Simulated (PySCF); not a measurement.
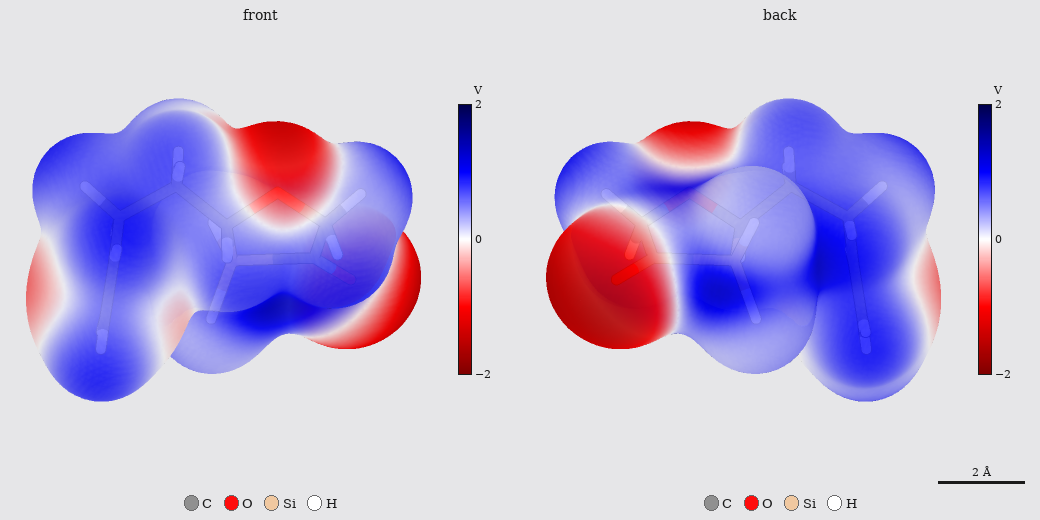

The picture shows: C$_{7}$H$_{12}$O$_{2}$Si. The molecular electrostatic potential painted on the density surface at 0.002 e/bohr³, seen from the front and from behind; the colour scale runs from red (negative) to blue (positive).

Geometry: GFN2-xTB.

Level of theory: PBE0/pcSseg-1, SCF density, gas phase, non-relativistic in PySCF 2.14.0.

```xyz
22

C     2.7278    1.2038   -0.8771
C     2.4982    0.1865   -0.0689
C     1.7617   -1.0556   -0.4561
C     0.5400   -1.2920    0.4329
C    -0.4686   -0.1570    0.3161
O    -1.5940   -0.4874    1.1414
C    -2.6515    0.4105    0.9618
C    -2.8740    0.6900   -0.5163
O    -3.8630    1.2126   -0.9620
Si   -1.2595    0.1279   -1.4076
H     2.3887    1.1990   -1.9003
H     3.2703    2.0770   -0.5577
H     2.8517    0.2111    0.9542
H     1.4477   -0.9887   -1.5002
H     2.4339   -1.9123   -0.3542
H     0.8508   -1.3872    1.4760
H     0.0477   -2.2234    0.1487
H    -0.0103    0.7694    0.7031
H    -3.5371   -0.0216    1.4314
H    -2.4363    1.3810    1.4426
H    -0.6633    1.2007   -2.1949
H    -1.4712   -1.1252   -2.1269
```

**Which sites attract a positive test charge, and which a negative one?**

A positive charge is drawn to the negative regions and a negative charge to the positive ones. The most negative region (about −1.6 V) lies over O9, the most positive (about +1.3 V) over C8 and Si10. O9 is a likely acceptor of a hydrogen bond.

**How polar is the molecule by this calculation?**

Its dipole moment is 2.62 D.

Time and hardware: the PBE0/pcSseg-1 NMR shielding run behind this (22 atoms in its input) took 70 s of wall time on one thread of Arm Neoverse V2, with a peak memory of 1.1 GiB. The host was shared, so the time is rough.
